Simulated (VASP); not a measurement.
**LiC$_{6}$: molecular dynamics (part 1 of 8)**

LiC$_{6}$ (disordered cell, 21 atoms in the cell), computed with Kohn-Sham DFT of a periodic cell, PBE, VASP PAW PBE potentials, recommended, no spin polarisation (VASP 6.6.1).

It belongs to a series of runs on one base structure; here: Langevin dynamics at 3020 K from the last frame before.

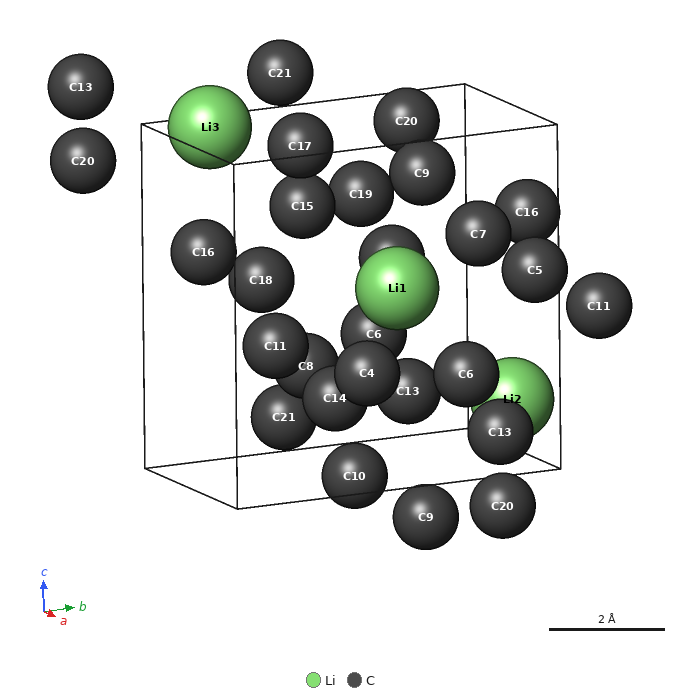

Figure 1. The input geometry (spheres-only view of the cell of the calculation, seen slightly off an axis; bonded neighbours outside the cell are drawn too; atoms are numbered from 1 in the order of the input). An atom can appear more than once, as a periodic image.

INCAR:
```
PREC = Accurate
ENCUT = 520
EDIFF = 1E-5
ISMEAR = -1
SIGMA = 0.2602
LREAL = Auto
LASPH = T
NELM = 100
ALGO = Fast
ISIF = 2
LWAVE = F
LCHARG = F
GGA = PE
ISYM = 0
IBRION = 0
NSW = 40
POTIM = 1.5
TEBEG = 3020.0
TEEND = 3020.0
NELMIN = 4
RANDOM_SEED = 79016 0 0
MDALGO = 3
LANGEVIN_GAMMA = 30 30
```

KPOINTS:
```
Automatic mesh
0
Gamma
  1 1 1
  0.25 0.25 0.25
```

POSCAR:
```
LiC6
1.0
    5.8381330000      0.1014600000     -0.1154400000
    0.1014600000      5.8231600000      0.2641370000
   -0.1154400000      0.2641370000      6.0139830000
Li C
3 18
Direct
    0.4743554775      0.6498338146      0.5037434030
    0.8126686079      0.9050587702      0.1917048907
    0.1143590791      0.1790948218      0.9836810543
    0.9870381962      0.4086386380      0.3447711761
    0.9835060153      0.9305601752      0.5844234545
    0.0736125553      0.6899622250      0.3199571185
    0.7731175740      0.8177005933      0.6780566836
    0.5131653962      0.3549669850      0.3170198889
    0.7720708772      0.6462636418      0.8749113036
    0.7080125339      0.4462665822      0.0103298575
    0.8984731684      0.1523561509      0.4442403691
    0.1248270670      0.7338708660      0.5411013590
    0.1679517476      0.7668324489      0.1550906291
    0.7147728075      0.3867126686      0.2429871967
    0.3279345698      0.4018799382      0.7548695116
    0.6028609760      0.0170516381      0.6971651560
    0.4421815811      0.3650996192      0.9472151177
    0.4745732028      0.2310883906      0.5768543205
    0.1847790091      0.6233444852      0.7466777226
    0.1026612794      0.7900230393      0.9302065522
    0.3485437274      0.3318111518      0.1516148655
```

Hardware: 1 thread of Intel Xeon (Granite Rapids), 64 GiB of memory available, shared host.

Command:
```bash
cat potpaw_PBE.64/Li_sv/POTCAR potpaw_PBE.64/C/POTCAR > POTCAR
mpirun -np 1 vasp_std > vasp.out
```

OSZICAR:
```
N       E                     dE             d eps       ncg     rms          rms(c)
DAV:   1     0.458666928572E+03    0.45867E+03   -0.38640E+04   102   0.152E+03
DAV:   2    -0.994002033168E+02   -0.55807E+03   -0.53385E+03   121   0.341E+02
DAV:   3    -0.151414047357E+03   -0.52014E+02   -0.50526E+02   132   0.962E+01
DAV:   4    -0.155659701165E+03   -0.42457E+01   -0.42169E+01   172   0.246E+01
DAV:   5    -0.156218160577E+03   -0.55846E+00   -0.55831E+00   164   0.570E+00    0.186E+01
RMM:   6    -0.146832296015E+03    0.93859E+01   -0.19513E+01   107   0.140E+01    0.101E+01
RMM:   7    -0.145456463762E+03    0.13758E+01   -0.62667E+00   143   0.917E+00    0.618E+00
RMM:   8    -0.145137178336E+03    0.31929E+00   -0.27616E+00   154   0.595E+00    0.307E+00
RMM:   9    -0.145184489582E+03   -0.47311E-01   -0.91487E-01   176   0.352E+00    0.157E+00
RMM:  10    -0.145195938083E+03   -0.11449E-01   -0.20806E-01   178   0.185E+00    0.709E-01
RMM:  11    -0.145203315488E+03   -0.73774E-02   -0.99416E-02   184   0.126E+00    0.195E-01
RMM:  12    -0.145209241764E+03   -0.59263E-02   -0.59603E-02   186   0.934E-01    0.156E-01
RMM:  13    -0.145212901648E+03   -0.36599E-02   -0.36071E-02   184   0.750E-01    0.112E-01
RMM:  14    -0.145215270628E+03   -0.23690E-02   -0.23799E-02   184   0.606E-01    0.370E-02
RMM:  15    -0.145216799244E+03   -0.15286E-02   -0.15584E-02   187   0.493E-01    0.323E-02
RMM:  16    -0.145217782831E+03   -0.98359E-03   -0.10104E-02   187   0.399E-01    0.251E-02
RMM:  17    -0.145218403644E+03   -0.62081E-03   -0.65568E-03   185   0.324E-01    0.107E-02
RMM:  18    -0.145218859159E+03   -0.45552E-03   -0.45925E-03   181   0.266E-01    0.149E-02
RMM:  19    -0.145219132056E+03   -0.27290E-03   -0.29356E-03   184   0.219E-01    0.423E-03
RMM:  20    -0.145219352386E+03   -0.22033E-03   -0.21740E-03   181   0.181E-01    0.143E-02
RMM:  21    -0.145219485453E+03   -0.13307E-03   -0.14202E-03   175   0.151E-01    0.952E-03
RMM:  22    -0.145219589451E+03   -0.10400E-03   -0.10745E-03   181   0.126E-01    0.157E-02
RMM:  23    -0.145219659034E+03   -0.69583E-04   -0.72758E-04   160   0.106E-01    0.273E-02
RMM:  24    -0.145219703442E+03   -0.44408E-04   -0.50264E-04   151   0.899E-02    0.253E-02
RMM:  25    -0.145219736417E+03   -0.32975E-04   -0.37561E-04   160   0.787E-02    0.283E-02
RMM:  26    -0.145219758320E+03   -0.21903E-04   -0.26122E-04   145   0.681E-02    0.304E-02
RMM:  27    -0.145219770806E+03   -0.12486E-04   -0.16061E-04   120   0.609E-02    0.292E-02
RMM:  28    -0.145219779212E+03   -0.84065E-05   -0.11879E-04   117   0.571E-02    0.309E-02
RMM:  29    -0.145219786575E+03   -0.73626E-05   -0.10830E-04   125   0.545E-02    0.333E-02
RMM:  30    -0.145219790649E+03   -0.40741E-05   -0.67881E-05   108   0.511E-02
      1 T=  3203. E= -.13652613E+03 F= -.14521979E+03 E0= -.14471589E+03  EK= 0.86937E+01 SP= 0.00E+00 SK= 0.00E+00
       N       E                     dE             d eps       ncg     rms          rms(c)
DAV:   1    -0.146378031508E+03   -0.11582E+01   -0.99629E+01   102   0.528E+01    0.212E+00
RMM:   2    -0.146466886604E+03   -0.88855E-01   -0.17839E+00   135   0.680E+00    0.123E+00
RMM:   3    -0.146494475595E+03   -0.27589E-01   -0.56621E-01   161   0.333E+00    0.834E-01
RMM:   4    -0.146500161309E+03   -0.56857E-02   -0.13877E-01   178   0.153E+00    0.680E-01
RMM:   5    -0.146501068323E+03   -0.90701E-03   -0.33375E-02   186   0.746E-01    0.300E-01
RMM:   6    -0.146501846315E+03   -0.77799E-03   -0.14664E-02   182   0.506E-01    0.648E-02
RMM:   7    -0.146502675403E+03   -0.82909E-03   -0.91891E-03   187   0.375E-01    0.372E-02
RMM:   8    -0.146503196282E+03   -0.52088E-03   -0.54972E-03   186   0.293E-01    0.257E-02
RMM:   9    -0.146503558843E+03   -0.36256E-03   -0.37271E-03   183   0.233E-01    0.158E-02
RMM:  10    -0.146503805793E+03   -0.24695E-03   -0.25144E-03   181   0.190E-01    0.102E-02
RMM:  11    -0.146503977238E+03   -0.17145E-03   -0.17492E-03   178   0.156E-01    0.543E-03
RMM:  12    -0.146504094811E+03   -0.11757E-03   -0.12043E-03   165   0.129E-01    0.322E-03
RMM:  13    -0.146504178883E+03   -0.84072E-04   -0.86531E-04   174   0.109E-01    0.218E-03
RMM:  14    -0.146504236402E+03   -0.57519E-04   -0.59169E-04   152   0.918E-02    0.124E-03
RMM:  15    -0.146504275692E+03   -0.39290E-04   -0.41102E-04   144   0.794E-02    0.976E-04
RMM:  16    -0.146504305979E+03   -0.30287E-04   -0.32245E-04   156   0.703E-02    0.137E-03
RMM:  17    -0.146504323985E+03   -0.18007E-04   -0.19330E-04   119   0.615E-02    0.190E-03
RMM:  18    -0.146504335376E+03   -0.11391E-04   -0.13883E-04   116   0.575E-02    0.471E-03
RMM:  19    -0.146504346320E+03   -0.10944E-04   -0.13609E-04   138   0.547E-02    0.650E-03
RMM:  20    -0.146504351584E+03   -0.52641E-05   -0.68913E-05   101   0.505E-02
      2 T=  3568. E= -.13682021E+03 F= -.14650435E+03 E0= -.14600226E+03  EK= 0.96841E+01 SP= 0.00E+00 SK= 0.00E+00
       N       E                     dE             d eps       ncg     rms          rms(c)
DAV:   1    -0.147321930332E+03   -0.81758E+00   -0.14630E+01   108   0.232E+01    0.129E+00
RMM:   2    -0.147395066958E+03   -0.73137E-01   -0.88833E-01   141   0.520E+00    0.612E-01
RMM:   3    -0.147418387456E+03   -0.23320E-01   -0.27046E-01   176   0.250E+00    0.458E-01
RMM:   4    -0.147424226471E+03   -0.58390E-02   -0.67061E-02   186   0.111E+00    0.337E-01
RMM:   5    -0.147426297795E+03   -0.20713E-02   -0.26020E-02   187   0.685E-01    0.155E-01
RMM:   6    -0.147427612395E+03   -0.13146E-02   -0.15027E-02   186   0.509E-01    0.459E-02
RMM:   7    -0.147428557271E+03   -0.94488E-03   -0.96786E-03   187   0.407E-01    0.380E-02
RMM:   8    -0.147429158580E+03   -0.60131E-03   -0.61167E-03   185   0.324E-01    0.361E-02
RMM:   9    -0.147429583925E+03   -0.42535E-03   -0.43092E-03   181   0.268E-01    0.312E-02
RMM:  10    -0.147429860904E+03   -0.27698E-03   -0.27705E-03   182   0.220E-01    0.679E-03
RMM:  11    -0.147430067728E+03   -0.20682E-03   -0.21008E-03   179   0.185E-01    0.424E-03
RMM:  12    -0.147430202897E+03   -0.13517E-03   -0.13701E-03   175   0.153E-01    0.623E-03
RMM:  13    -0.147430306998E+03   -0.10410E-03   -0.10677E-03   175   0.131E-01    0.105E-02
RMM:  14    -0.147430373200E+03   -0.66203E-04   -0.70981E-04   166   0.111E-01    0.187E-02
RMM:  15    -0.147430426027E+03   -0.52827E-04   -0.54458E-04   163   0.953E-02    0.174E-02
RMM:  16    -0.147430462164E+03   -0.36137E-04   -0.38554E-04   163   0.830E-02    0.185E-02
RMM:  17    -0.147430485527E+03   -0.23363E-04   -0.27505E-04   136   0.726E-02    0.231E-02
RMM:  18    -0.147430501012E+03   -0.15485E-04   -0.19884E-04   139   0.665E-02    0.267E-02
RMM:  19    -0.147430512700E+03   -0.11688E-04   -0.16674E-04   138   0.614E-02    0.308E-02
RMM:  20    -0.147430520657E+03   -0.79569E-05   -0.11970E-04   130   0.569E-02    0.335E-02
RMM:  21    -0.147430525415E+03   -0.47582E-05   -0.82950E-05   118   0.533E-02
      3 T=  3970. E= -.13665293E+03 F= -.14743053E+03 E0= -.14692597E+03  EK= 0.10778E+02 SP= 0.00E+00 SK= 0.00E+00
       N       E                     dE             d eps       ncg     rms          rms(c)
DAV:   1    -0.147862293978E+03   -0.43177E+00   -0.15953E+01   102   0.241E+01    0.135E+00
RMM:   2    -0.147954451956E+03   -0.92158E-01   -0.10530E+00   145   0.574E+00    0.564E-01
RMM:   3    -0.147980434390E+03   -0.25982E-01   -0.28525E-01   173   0.265E+00    0.477E-01
RMM:   4    -0.147987352334E+03   -0.69179E-02   -0.80002E-02   187   0.121E+00    0.330E-01
RMM:   5    -0.147989897730E+03   -0.25454E-02   -0.30197E-02   187   0.734E-01    0.157E-01
RMM:   6    -0.147991406989E+03   -0.15093E-02   -0.16727E-02   187   0.543E-01    0.489E-02
RMM:   7    -0.147992493289E+03   -0.10863E-02   -0.10924E-02   187   0.435E-01    0.410E-02
RMM:   8    -0.147993157797E+03   -0.66451E-03   -0.67302E-03   186   0.346E-01    0.352E-02
RMM:   9    -0.147993648176E+03   -0.49038E-03   -0.49267E-03   182   0.287E-01    0.195E-02
RMM:  10    -0.147993959279E+03   -0.31110E-03   -0.31545E-03   182   0.235E-01    0.965E-03
RMM:  11    -0.147994201845E+03   -0.24257E-03   -0.24655E-03   182   0.199E-01    0.103E-02
RMM:  12    -0.147994358537E+03   -0.15669E-03   -0.15965E-03   178   0.166E-01    0.936E-03
RMM:  13    -0.147994484891E+03   -0.12635E-03   -0.12858E-03   175   0.141E-01    0.595E-03
RMM:  14    -0.147994568521E+03   -0.83630E-04   -0.85757E-04   178   0.121E-01    0.624E-03
RMM:  15    -0.147994636932E+03   -0.68411E-04   -0.70448E-04   172   0.105E-01    0.592E-03
RMM:  16    -0.147994680213E+03   -0.43281E-04   -0.44548E-04   141   0.896E-02    0.280E-03
RMM:  17    -0.147994717728E+03   -0.37515E-04   -0.39996E-04   157   0.815E-02    0.492E-03
RMM:  18    -0.147994742102E+03   -0.24374E-04   -0.26322E-04   140   0.724E-02    0.635E-03
RMM:  19    -0.147994760966E+03   -0.18864E-04   -0.21207E-04   129   0.663E-02    0.823E-03
RMM:  20    -0.147994774157E+03   -0.13190E-04   -0.15477E-04   128   0.620E-02    0.901E-03
RMM:  21    -0.147994786152E+03   -0.11996E-04   -0.13929E-04   128   0.583E-02    0.930E-03
RMM:  22    -0.147994792413E+03   -0.62608E-05   -0.81315E-05   113   0.547E-02
      4 T=  4253. E= -.13644988E+03 F= -.14799479E+03 E0= -.14748201E+03  EK= 0.11545E+02 SP= 0.00E+00 SK= 0.00E+00
       N       E                     dE             d eps       ncg     rms          rms(c)
DAV:   1    -0.148257760070E+03   -0.26297E+00   -0.12626E+01   108   0.224E+01    0.131E+00
RMM:   2    -0.148343405935E+03   -0.85646E-01   -0.95560E-01   141   0.555E+00    0.548E-01
RMM:   3    -0.148368660264E+03   -0.25254E-01   -0.26845E-01   173   0.260E+00    0.422E-01
RMM:   4    -0.148375422708E+03   -0.67624E-02   -0.74486E-02   186   0.117E+00    0.334E-01
RMM:   5    -0.148377722887E+03   -0.23002E-02   -0.27693E-02   187   0.730E-01    0.132E-01
RMM:   6    -0.148379244444E+03   -0.15216E-02   -0.16377E-02   186   0.550E-01    0.450E-02
RMM:   7    -0.148380330068E+03   -0.10856E-02   -0.10819E-02   187   0.446E-01    0.384E-02
RMM:   8    -0.148381003218E+03   -0.67315E-03   -0.68188E-03   187   0.359E-01    0.418E-02
RMM:   9    -0.148381488065E+03   -0.48485E-03   -0.50310E-03   183   0.302E-01    0.541E-02
RMM:  10    -0.148381798307E+03   -0.31024E-03   -0.32851E-03   181   0.251E-01    0.597E-02
RMM:  11    -0.148382040773E+03   -0.24247E-03   -0.25959E-03   181   0.215E-01    0.663E-02
RMM:  12    -0.148382192212E+03   -0.15144E-03   -0.16889E-03   181   0.181E-01    0.706E-02
RMM:  13    -0.148382319453E+03   -0.12724E-03   -0.14145E-03   178   0.157E-01    0.753E-02
RMM:  14    -0.148382399264E+03   -0.79812E-04   -0.92521E-04   178   0.134E-01    0.782E-02
RMM:  15    -0.148382461850E+03   -0.62586E-04   -0.78818E-04   172   0.117E-01    0.838E-02
RMM:  16    -0.148382513918E+03   -0.52067E-04   -0.51188E-04   163   0.101E-01    0.802E-02
RMM:  17    -0.148382554296E+03   -0.40378E-04   -0.46031E-04   163   0.904E-02    0.810E-02
RMM:  18    -0.148382577396E+03   -0.23100E-04   -0.29516E-04   150   0.800E-02    0.819E-02
RMM:  19    -0.148382597193E+03   -0.19798E-04   -0.26657E-04   149   0.729E-02    0.839E-02
RMM:  20    -0.148382609345E+03   -0.12152E-04   -0.17271E-04   137   0.664E-02    0.846E-02
RMM:  21    -0.148382620188E+03   -0.10843E-04   -0.15876E-04   139   0.618E-02    0.859E-02
RMM:  22    -0.148382625158E+03   -0.49695E-05   -0.97418E-05   123   0.580E-02
      5 T=  4089. E= -.13728407E+03 F= -.14838263E+03 E0= -.14787206E+03  EK= 0.11099E+02 SP= 0.00E+00 SK= 0.00E+00
       N       E                     dE             d eps       ncg     rms          rms(c)
DAV:   1    -0.148614433863E+03   -0.23181E+00   -0.19032E+01   105   0.256E+01    0.113E+00
RMM:   2    -0.148699850683E+03   -0.85417E-01   -0.94186E-01   141   0.540E+00    0.521E-01
RMM:   3    -0.148722101467E+03   -0.22251E-01   -0.24477E-01   171   0.251E+00    0.408E-01
RMM:   4    -0.148727829944E+03   -0.57285E-02   -0.68625E-02   186   0.115E+00    0.303E-01
RMM:   5    -0.148729861820E+03   -0.20319E-02   -0.25228E-02   186   0.697E-01    0.138E-01
RMM:   6    -0.148731291207E+03   -0.14294E-02   -0.15608E-02   187   0.530E-01    0.417E-02
RMM:   7    -0.148732294173E+03   -0.10030E-02   -0.10175E-02   188   0.431E-01    0.379E-02
RMM:   8    -0.148732959844E+03   -0.66567E-03   -0.68117E-03   185   0.350E-01    0.346E-02
RMM:   9    -0.148733452220E+03   -0.49238E-03   -0.50436E-03   181   0.299E-01    0.309E-02
RMM:  10    -0.148733780828E+03   -0.32861E-03   -0.33839E-03   184   0.253E-01    0.108E-02
RMM:  11    -0.148734049801E+03   -0.26897E-03   -0.27378E-03   181   0.220E-01    0.884E-03
RMM:  12    -0.148734228844E+03   -0.17904E-03   -0.18478E-03   181   0.187E-01    0.809E-03
RMM:  13    -0.148734378454E+03   -0.14961E-03   -0.15389E-03   178   0.163E-01    0.644E-03
RMM:  14    -0.148734479266E+03   -0.10081E-03   -0.10387E-03   181   0.141E-01    0.192E-03
RMM:  15    -0.148734565899E+03   -0.86633E-04   -0.89203E-04   175   0.124E-01    0.150E-03
RMM:  16    -0.148734623495E+03   -0.57596E-04   -0.60169E-04   169   0.108E-01    0.375E-03
RMM:  17    -0.148734673829E+03   -0.50334E-04   -0.52588E-04   169   0.959E-02    0.454E-03
RMM:  18    -0.148734706351E+03   -0.32521E-04   -0.34813E-04   151   0.851E-02    0.650E-03
RMM:  19    -0.148734735063E+03   -0.28713E-04   -0.31423E-04   156   0.776E-02    0.858E-03
RMM:  20    -0.148734753737E+03   -0.18673E-04   -0.20748E-04   138   0.705E-02    0.932E-03
RMM:  21    -0.148734770567E+03   -0.16830E-04   -0.19283E-04   144   0.660E-02    0.103E-02
RMM:  22    -0.148734780448E+03   -0.98811E-05   -0.11997E-04   122   0.617E-02    0.109E-02
RMM:  23    -0.148734792160E+03   -0.11712E-04   -0.14231E-04   152   0.594E-02    0.118E-02
RMM:  24    -0.148734797876E+03   -0.57163E-05   -0.73356E-05   113   0.553E-02
      6 T=  3949. E= -.13801483E+03 F= -.14873480E+03 E0= -.14822983E+03  EK= 0.10720E+02 SP= 0.00E+00 SK= 0.00E+00
       N       E                     dE             d eps       ncg     rms          rms(c)
DAV:   1    -0.148741949596E+03   -0.71574E-02   -0.12870E+01   102   0.215E+01    0.105E+00
RMM:   2    -0.148812618275E+03   -0.70669E-01   -0.79307E-01   138   0.496E+00    0.467E-01
RMM:   3    -0.148830086398E+03   -0.17468E-01   -0.18314E-01   168   0.229E+00    0.359E-01
RMM:   4    -0.148834673649E+03   -0.45873E-02   -0.55643E-02   188   0.109E+00    0.275E-01
RMM:   5    -0.148836186825E+03   -0.15132E-02   -0.19581E-02   188   0.619E-01    0.111E-01
RMM:   6    -0.148837194797E+03   -0.10080E-02   -0.10704E-02   189   0.455E-01    0.379E-02
RMM:   7    -0.148837892920E+03   -0.69812E-03   -0.71041E-03   189   0.369E-01    0.257E-02
RMM:   8    -0.148838357139E+03   -0.46422E-03   -0.47156E-03   188   0.302E-01    0.209E-02
RMM:   9    -0.148838716256E+03   -0.35912E-03   -0.36500E-03   184   0.258E-01    0.109E-02
RMM:  10    -0.148838962584E+03   -0.24633E-03   -0.25185E-03   183   0.219E-01    0.517E-03
RMM:  11    -0.148839163186E+03   -0.20060E-03   -0.20612E-03   182   0.191E-01    0.435E-03
RMM:  12    -0.148839301459E+03   -0.13827E-03   -0.14252E-03   173   0.165E-01    0.180E-03
RMM:  13    -0.148839418331E+03   -0.11687E-03   -0.12134E-03   180   0.146E-01    0.359E-03
RMM:  14    -0.148839499103E+03   -0.80772E-04   -0.84195E-04   167   0.127E-01    0.428E-03
RMM:  15    -0.148839568241E+03   -0.69138E-04   -0.73198E-04   171   0.114E-01    0.813E-03
RMM:  16    -0.148839616669E+03   -0.48428E-04   -0.50778E-04   158   0.101E-01    0.684E-03
RMM:  17    -0.148839659370E+03   -0.42701E-04   -0.45474E-04   159   0.921E-02    0.753E-03
RMM:  18    -0.148839689433E+03   -0.30063E-04   -0.32579E-04   158   0.836E-02    0.801E-03
RMM:  19    -0.148839714896E+03   -0.25462E-04   -0.27736E-04   144   0.766E-02    0.890E-03
RMM:  20    -0.148839733399E+03   -0.18503E-04   -0.21008E-04   147   0.715E-02    0.960E-03
RMM:  21    -0.148839749674E+03   -0.16275E-04   -0.18405E-04   141   0.665E-02    0.100E-02
RMM:  22    -0.148839760715E+03   -0.11041E-04   -0.13094E-04   136   0.625E-02    0.104E-02
RMM:  23    -0.148839770764E+03   -0.10049E-04   -0.12221E-04   132   0.597E-02    0.109E-02
RMM:  24    -0.148839777232E+03   -0.64672E-05   -0.85051E-05   126   0.568E-02
      7 T=  4073. E= -.13778262E+03 F= -.14883978E+03 E0= -.14834052E+03  EK= 0.11057E+02 SP= 0.00E+00 SK= 0.00E+00
       N       E                     dE             d eps       ncg     rms          rms(c)
DAV:   1    -0.148328845910E+03    0.51092E+00   -0.18052E+01   108   0.250E+01    0.124E+00
RMM:   2    -0.148411338948E+03   -0.82493E-01   -0.92342E-01   139   0.534E+00    0.530E-01
RMM:   3    -0.148434113876E+03   -0.22775E-01   -0.24423E-01   171   0.255E+00    0.461E-01
RMM:   4    -0.148440353012E+03   -0.62391E-02   -0.72060E-02   189   0.119E+00    0.342E-01
RMM:   5    -0.148442467837E+03   -0.21148E-02   -0.26252E-02   189   0.715E-01    0.116E-01
RMM:   6    -0.148443909569E+03   -0.14417E-02   -0.15308E-02   189   0.542E-01    0.443E-02
RMM:   7    -0.148444897558E+03   -0.98799E-03   -0.10125E-02   189   0.449E-01    0.337E-02
RMM:   8    -0.148445570555E+03   -0.67300E-03   -0.69783E-03   188   0.373E-01    0.306E-02
```

The PBE dynamics run behind this (21 atoms in its input) needed 14 min on one MPI rank of Intel Xeon 6975P-C (Granite Rapids). The machine was shared, so the time is rough.
